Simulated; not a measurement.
**F + ClLi (LiClF) radical: an exchange reaction of three atoms**

Aim: map the energy of F + ClLi (the system F + ClLi), spin multiplicity 2 over two coordinates, and find its wells, ridges and stiffness.

Program: an electronic-structure code. Level of theory: UKS BHLYP-D4/def2-TZVPD. These are calculated values, not measurements.

## Step 1: Reference: F radical by itself, as typed

input.yaml

```yaml
crystal:
  periodic: [false, false, false]
  atoms:
    - { symbol: F, position_ang: [0.0, 0.0, 0.0] }
magnetization:
  spin_polarized: true
  initial_magnetization: 1
basis:
  gaussian: { orbitals: def2-TZVPD }
hamiltonian:
  xc: { name: BHLYP }
```

Started as:

```
$ dft run input.yaml --threads 1 --pin off --max-ram 2560MiB --backend cpu --events-out ev --progress --plain --runs-dir out
```

Output:

```text
Warning: RAYON_NUM_THREADS=1 ignored (pool sized by the plan → 1); use --threads N
Engine: dft, aarch64-unknown-linux-gnu
Functional definition: BHLYP
  parameter a = 0.5
  exchange = (1 - a)*b88_x + a*exact_x
  correlation = lyp_c
219 factors; their error is unknown
mean field evaluation 1: about -2714.0885 eV, gradient 6.8e0 eV
mean field evaluation 2: about -2714.1836 eV, gradient 1.0e0 eV
mean field evaluation 4: about -2714.1880 eV, gradient 1.3e-1 eV
mean field evaluation 8: about -2714.2068 eV, gradient 1.2e-3 eV
mean field -2714.20678660 eV, -99.7452596520 hartree, gradient 4.0e-6 eV, S^2 0.752209; 0 other end points of the search recorded, 0 dependent functions left out
reference -2714.20688372 eV, -99.7452632212 hartree; 5, 4 occupied and 35, 36 virtual orbitals, 219 factors
Total energy: -2714.20688372 eV, -99.7452632212 hartree
```

Run time: 0.22 s. Hardware: 1 thread of Arm Neoverse V2, shared host; peak memory 0.068 GiB.

## Step 2: Plan of the scan

First coordinate, distance F1–Cl2: 14 values from 1.296 to 3.296 Å. Second coordinate, distance Cl2–Li3: 14 values from 1.840 to 3.840 Å.

Nothing else is relaxed (the angle F1–Cl2–Li3 is fixed at 180 degrees). Energies count from F far from the relaxed ClLi (each part in its own basis). Points are written as (first, second).

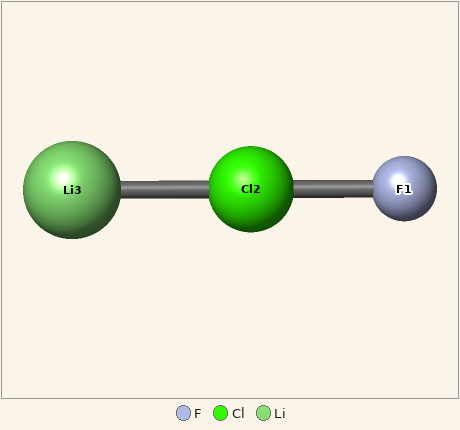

The geometry at (1.728 Å, 2.015 Å).

Below, 2 of the grid's runs; all are launched alike.

## Step 3: Point (2.360 Å, 2.015 Å)

input.yaml

```yaml
crystal:
  periodic: [false, false, false]
  atoms:
    - { symbol: F, position_ang: [-2.36, 0.0, 0.0] }
    - { symbol: Cl, position_ang: [0.0, 0.0, 0.0] }
    - { symbol: Li, position_ang: [2.015, 0.0, 0.0] }
magnetization:
  spin_polarized: true
  initial_magnetization: 1
basis:
  gaussian: { orbitals: def2-TZVPD }
hamiltonian:
  xc: { name: BHLYP }
  dispersion: d4
output:
  forces: true
```

Started as:

```
$ dft run input.yaml --threads 1 --pin off --max-ram 2560MiB --backend cpu --events-out ev --progress --plain --runs-dir out
```

Output, cut to the lines that bear on the results:

```text
Warning: RAYON_NUM_THREADS=1 ignored (pool sized by the plan → 1); use --threads N
[...]
[... 1 set-up line as earlier in the session ...]
[...]
712 factors; their error is unknown
[...]
mean field -15444.13482948 eV, -567.5614865729 hartree, gradient 1.6e-5 eV, S^2 0.756087; 1 other end points of the search recorded, 0 dependent functions left out
[...]
reference -15444.13499352 eV, -567.5614926013 hartree; 15, 14 occupied and 88, 89 virtual orbitals, 712 factors
Total energy: -15444.17258849 eV, -567.5628741909 hartree
Atom 0 at    -2.360000     0.000000     0.000000 Å, force    -0.054142    -0.000000    -0.000000 eV/Å
Atom 1 at     0.000000     0.000000     0.000000 Å, force    -0.035314     0.000000     0.000000 eV/Å
Atom 2 at     2.015000     0.000000     0.000000 Å, force     0.089456    -0.000000    -0.000000 eV/Å
Dipole moment:     1.788691     0.000000    -0.000000 e Å
```

Run time: 5.6 s. Hardware: 1 thread of Arm Neoverse V2, shared host; peak memory 0.24 GiB.

Energy on the map's scale: −0.17 eV.

## Step 4: Point (1.728 Å, 2.015 Å)

Edit input.yaml of step 3 so:

```diff
@@ -3,3 +3,3 @@
   atoms:
-    - { symbol: F, position_ang: [-2.36, 0.0, 0.0] }
+    - { symbol: F, position_ang: [-1.728, 0.0, 0.0] }
     - { symbol: Cl, position_ang: [0.0, 0.0, 0.0] }
```

Started as:

```
$ dft run input.yaml --threads 1 --pin off --max-ram 2560MiB --backend cpu --events-out ev --progress --plain --runs-dir out
```

Output, cut to the lines that bear on the results:

```text
Warning: RAYON_NUM_THREADS=1 ignored (pool sized by the plan → 1); use --threads N
[...]
[... 1 set-up line as earlier in the session ...]
[...]
712 factors; their error is unknown
[...]
mean field -15443.04411848 eV, -567.5214036827 hartree, gradient 4.5e-5 eV, S^2 0.758729; 0 other end points of the search recorded, 0 dependent functions left out
[...]
reference -15443.04428401 eV, -567.5214097661 hartree; 15, 14 occupied and 88, 89 virtual orbitals, 712 factors
Total energy: -15443.08371706 eV, -567.5228589037 hartree
Atom 0 at    -1.728000     0.000000     0.000000 Å, force    -5.450688    -0.000000    -0.000000 eV/Å
Atom 1 at     0.000000     0.000000     0.000000 Å, force     5.030853     0.000000     0.000000 eV/Å
Atom 2 at     2.015000     0.000000     0.000000 Å, force     0.419835    -0.000000    -0.000000 eV/Å
Dipole moment:     1.896826     0.000000     0.000000 e Å
```

It took 2.9 s on 1 thread of Arm Neoverse V2, shared host; peak memory 0.18 GiB.

Energy on the map's scale: 0.92 eV.

## Step 5: The map

141 points were computed, and 55 have no value (skipped by design, atoms too close, or no result). Energies in eV, from F far from the relaxed ClLi (each part in its own basis):

| distance Cl2–Li3 (Å) ↓, distance F1–Cl2 (Å) → | 1.296 | 1.367 | 1.471 | 1.593 | 1.728 | 1.874 | 2.028 | 2.190 | 2.360 | 2.536 | 2.718 | 2.906 | 3.098 | 3.296 |
| --- | --- | --- | --- | --- | --- | --- | --- | --- | --- | --- | --- | --- | --- | --- |
| 3.840 | – | – | 2.91 | – | 2.36 | – | 2.20 | – | 2.20 | – | 2.37 | – | 2.50 | – |
| 3.642 | 5.51 | – | 2.89 | 2.39 | 2.26 | 2.14 | 2.00 | 1.95 | 1.99 | 2.06 | 2.14 | 2.21 | 2.27 | 2.31 |
| 3.450 | 5.51 | – | 2.88 | – | 2.14 | – | – | – | 1.76 | – | 1.90 | – | 2.02 | – |
| 3.262 | 5.51 | 4.05 | 2.87 | 2.28 | 2.00 | 1.73 | 1.55 | 1.49 | 1.51 | 1.57 | 1.64 | 1.70 | 1.75 | 1.79 |
| 3.080 | 5.53 | – | 2.86 | – | 1.84 | – | 1.30 | – | 1.25 | – | 1.37 | – | 1.47 | – |
| 2.904 | 5.57 | 4.10 | 2.87 | 2.16 | 1.68 | 1.29 | 1.06 | 0.99 | 0.99 | 1.04 | 1.09 | 1.14 | 1.18 | – |
| 2.734 | 5.64 | – | 2.89 | – | 1.51 | – | 0.83 | – | 0.74 | – | 0.82 | – | 0.91 | – |
| 2.572 | 5.70 | 4.21 | 2.91 | 2.02 | 1.33 | 0.85 | 0.59 | 0.49 | 0.48 | 0.51 | 0.55 | 0.59 | 0.62 | 0.65 |
| 2.418 | 5.78 | – | 2.93 | – | 1.15 | – | 0.36 | – | 0.23 | – | 0.29 | – | 0.35 | – |
| 2.272 | 5.89 | 4.38 | 2.98 | 1.86 | 1.01 | 0.46 | 0.17 | 0.05 | 0.02 | 0.03 | 0.06 | 0.10 | 0.12 | 0.15 |
| 2.137 | – | – | 3.06 | – | – | – | 0.04 | – | −0.12 | – | −0.09 | – | −0.03 | – |
| 2.015 | 6.25 | 4.73 | 3.19 | 1.88 | 0.92 | 0.32 | 0.01 | −0.13 | −0.17 | −0.16 | −0.14 | −0.11 | −0.09 | −0.07 |
| 1.911 | 6.51 | – | 3.38 | – | 1.02 | – | 0.08 | – | −0.10 | – | −0.08 | – | −0.03 | – |
| 1.840 | 6.75 | 5.23 | 3.58 | 2.16 | 1.16 | 0.54 | 0.21 | 0.06 | 0.02 | 0.03 | 0.05 | 0.07 | 0.10 | 0.12 |

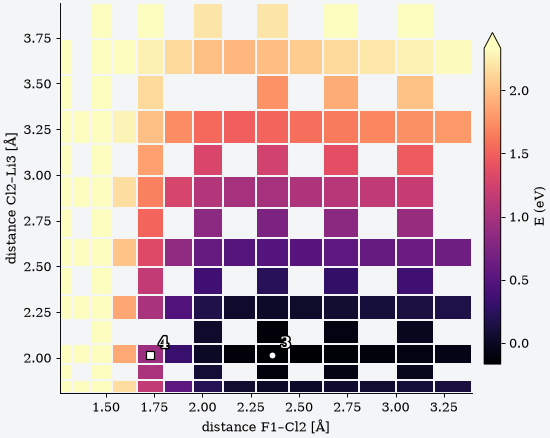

The map; numbers mark the steps of this session that print a point's run. The picture shows one coloured cell a grid point, one colour for all values above the top of the scale, blanks where no value was computed.

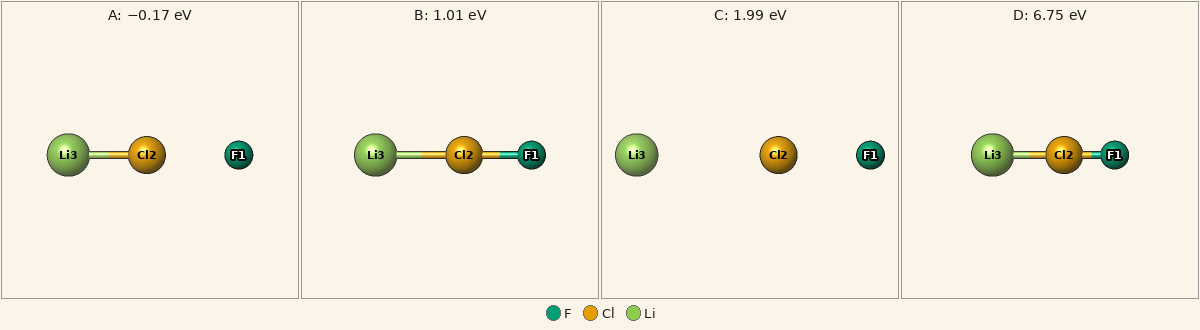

Structures on the grid, at one scale: A at (2.360 Å, 2.015 Å); B at (1.728 Å, 2.272 Å); C at (2.360 Å, 3.642 Å); D at (1.296 Å, 1.840 Å).

The dipole moment (D) at each point:

```csv
"distance Cl2–Li3 (Å) ↓, distance F1–Cl2 (Å) →",1.296,1.367,1.471,1.593,1.728,1.874,2.028,2.190,2.360,2.536,2.718,2.906,3.098,3.296
3.840,–,–,1.6,–,8.7,–,18.8,–,19.2,–,18.2,–,17.2,–
3.642,0.4,–,1.8,4.3,9.4,15.4,17.9,18.3,18.0,17.5,17.0,16.5,16.1,15.7
3.450,0.5,–,2.0,–,10.1,–,–,–,16.8,–,15.8,–,15.0,–
3.262,0.5,0.4,2.2,5.5,10.7,14.7,15.9,16.0,15.7,15.2,14.7,14.3,13.9,13.6
3.080,0.6,–,2.4,–,11.1,–,15.0,–,14.6,–,13.6,–,12.9,–
2.904,0.8,0.4,2.7,6.7,11.3,13.5,14.0,13.9,13.5,13.0,12.6,12.2,11.9,–
2.734,1.0,–,3.0,–,11.3,–,13.1,–,12.5,–,11.6,–,11.0,–
2.572,1.2,0.3,3.4,7.9,11.0,12.1,12.2,12.0,11.6,11.1,10.7,10.4,10.2,10.0
2.418,1.4,–,3.8,–,10.6,–,11.4,–,10.7,–,9.9,–,9.4,–
2.272,1.7,0.3,4.4,8.5,10.1,10.6,10.6,10.3,9.9,9.5,9.1,8.9,8.7,8.5
2.137,–,–,5.0,–,–,–,9.9,–,9.2,–,8.5,–,8.0,–
2.015,2.4,0.4,5.6,8.2,9.1,9.4,9.3,9.0,8.6,8.2,7.9,7.6,7.5,7.4
1.911,2.9,–,6.0,–,8.7,–,8.8,–,8.1,–,7.4,–,7.0,–
1.840,3.4,0.4,6.3,7.8,8.4,8.6,8.5,8.2,7.8,7.4,7.1,6.9,6.7,6.6
```

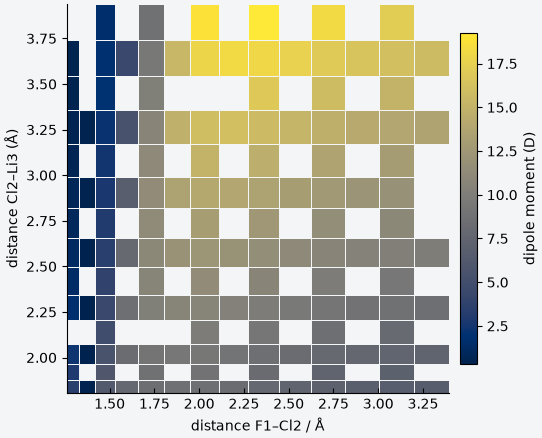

The dipole moment over the grid. The picture shows one coloured cell a grid point, blanks where no value was computed.

The largest force on an atom (eV/Å) at each point:

| distance Cl2–Li3 (Å) ↓, distance F1–Cl2 (Å) → | 1.296 | 1.367 | 1.471 | 1.593 | 1.728 | 1.874 | 2.028 | 2.190 | 2.360 | 2.536 | 2.718 | 2.906 | 3.098 | 3.296 |
| --- | --- | --- | --- | --- | --- | --- | --- | --- | --- | --- | --- | --- | --- | --- |
| 3.840 | – | – | 7.0 | – | 0.5 | – | 1.5 | – | 1.0 | – | 1.1 | – | 1.1 | – |
| 3.642 | 25.6 | – | 7.2 | 2.2 | 1.1 | 2.0 | 1.7 | 1.1 | 1.1 | 1.2 | 1.2 | 1.2 | 1.2 | 1.3 |
| 3.450 | 25.7 | – | 7.4 | – | 1.9 | – | – | – | 1.3 | – | 1.3 | – | 1.4 | – |
| 3.262 | 25.7 | 16.1 | 7.6 | 3.2 | 2.6 | 2.8 | 2.0 | 1.4 | 1.4 | 1.4 | 1.4 | 1.5 | 1.5 | 1.5 |
| 3.080 | 25.7 | – | 7.8 | – | 3.4 | – | 2.2 | – | 1.5 | – | 1.5 | – | 1.6 | – |
| 2.904 | 25.7 | 16.4 | 8.2 | 4.5 | 4.1 | 3.3 | 2.2 | 1.6 | 1.5 | 1.5 | 1.5 | 1.6 | 1.6 | – |
| 2.734 | 25.8 | – | 8.7 | – | 4.8 | – | 2.4 | – | 1.6 | – | 1.7 | – | 1.7 | – |
| 2.572 | 25.8 | 16.8 | 9.2 | 6.5 | 5.4 | 3.8 | 2.6 | 1.9 | 1.6 | 1.7 | 1.7 | 1.8 | 1.8 | 1.8 |
| 2.418 | 25.9 | – | 9.9 | – | 5.8 | – | 2.6 | – | 1.6 | – | 1.6 | – | 1.7 | – |
| 2.272 | 25.9 | 17.3 | 10.8 | 8.2 | 5.8 | 3.8 | 2.4 | 1.6 | 1.3 | 1.3 | 1.4 | 1.4 | 1.4 | 1.4 |
| 2.137 | – | – | 11.7 | – | – | – | 1.9 | – | 0.8 | – | 0.8 | – | 0.8 | – |
| 2.015 | 25.8 | 17.9 | 12.7 | 8.9 | 5.5 | 2.9 | 1.3 | 0.5 | 0.1 | 0.2 | 0.2 | 0.2 | 0.1 | 0.1 |
| 1.911 | 25.6 | – | 13.5 | – | 5.6 | – | 1.4 | – | 1.2 | – | 1.3 | – | 1.3 | – |
| 1.840 | 25.4 | 18.2 | 14.0 | 9.4 | 5.7 | 3.0 | 2.4 | 2.3 | 2.3 | 2.4 | 2.5 | 2.5 | 2.4 | 2.4 |

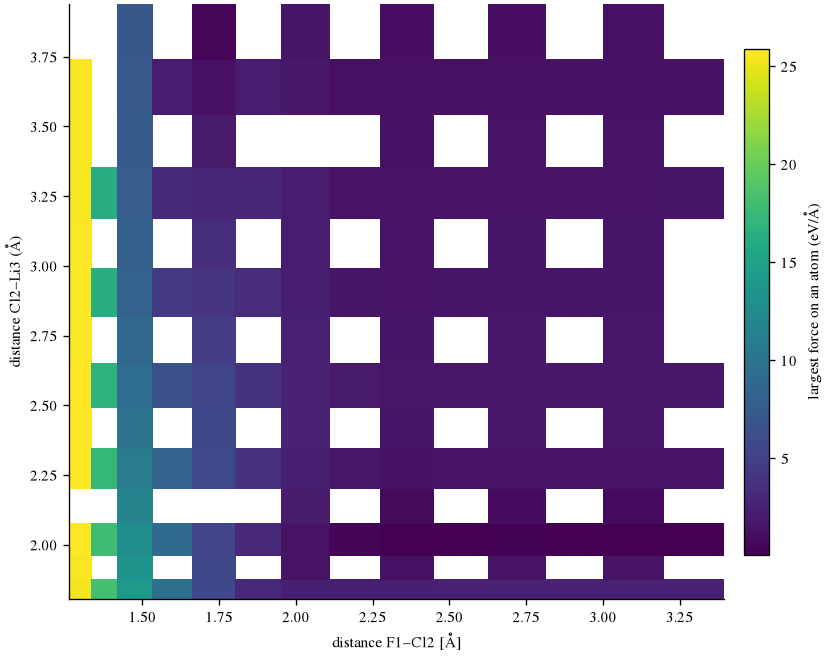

The largest force on an atom over the grid. In the figure: one coloured cell a grid point, blanks where no value was computed.

## Step 6: What came out

| quantity | value |
| --- | --- |
| lowest point | (2.360 Å, 2.015 Å), −0.17 eV |
| highest computed point (blank points may lie higher) | (1.296 Å, 1.840 Å), 6.92 eV above the lowest |
| dipole moment (D) | 0.3 at (1.367 Å, 2.272 Å) to 19.2 at (2.360 Å, 3.840 Å); 8.6 at the lowest point |
| largest force on an atom (eV/Å) | 0.1 at (2.360 Å, 2.015 Å) to 25.9 at (1.296 Å, 2.272 Å); 0.1 at the lowest point |
| time for the whole task | 14 min on 1 thread, shared host |

What this shows: The lowest computed point is at (2.360 Å, 2.015 Å), −0.17 eV from F far from the relaxed ClLi (each part in its own basis). The highest computed point, (1.296 Å, 1.840 Å), lies 6.92 eV above the lowest.
